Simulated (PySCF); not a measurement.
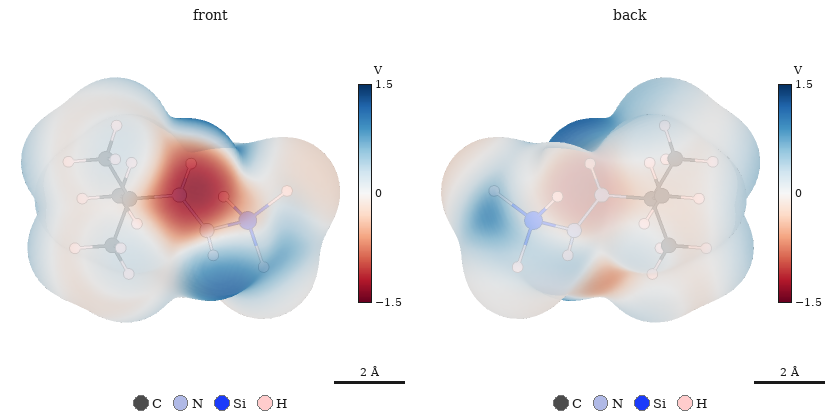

Figure. C4H14N2Si. The electrostatic potential painted on the density surface at 0.001 e/bohr³, seen from the front and from behind; red is negative and blue positive.

Geometry: GFN2-xTB.

All numbers below come from PBE0/pcSseg-1, SCF density, gas phase, non-relativistic (PySCF 2.14.0).

```xyz
21

C    -0.7163    1.3120   -0.3325
C    -0.8293   -0.1480    0.1212
C    -1.9763   -0.2939    1.1233
C    -1.0718   -1.0532   -1.0884
N     0.3794   -0.6272    0.8102
N     1.5528   -0.5634    0.0040
Si    2.8907    0.4676    0.3207
H    -0.5458    1.9630    0.5235
H     0.1148    1.4235   -1.0244
H    -1.6310    1.6252   -0.8296
H    -2.0092   -1.3108    1.5046
H    -1.8414    0.3851    1.9628
H    -2.9237   -0.0645    0.6433
H    -1.1164   -2.0915   -0.7700
H    -0.2649   -0.9412   -1.8077
H    -2.0084   -0.7923   -1.5736
H     0.5246   -0.0683    1.6464
H     1.7334   -1.4832   -0.3763
H     3.7756    0.2313   -0.8155
H     2.3624    1.8330    0.3768
H     3.5920    0.2138    1.5911
```

> Which sites attract a positive test charge, and which a negative one?

A positive charge is drawn to the negative regions and a negative charge to the positive ones. The most negative region (about −1.3 V) lies over N5, the most positive (about +1.2 V) over Si7, H17 and H18. N5 is a likely acceptor of a hydrogen bond.

> What dipole moment does the calculation give?

Its dipole moment is 0.31 D.

Time and hardware: the PBE0/pcSseg-1 NMR shielding run behind this (21 atoms in its input) took 2.2 min of wall time on one thread of Intel Xeon at 2.5 GHz, with a peak memory of 0.9 GiB. The host was shared with other jobs.
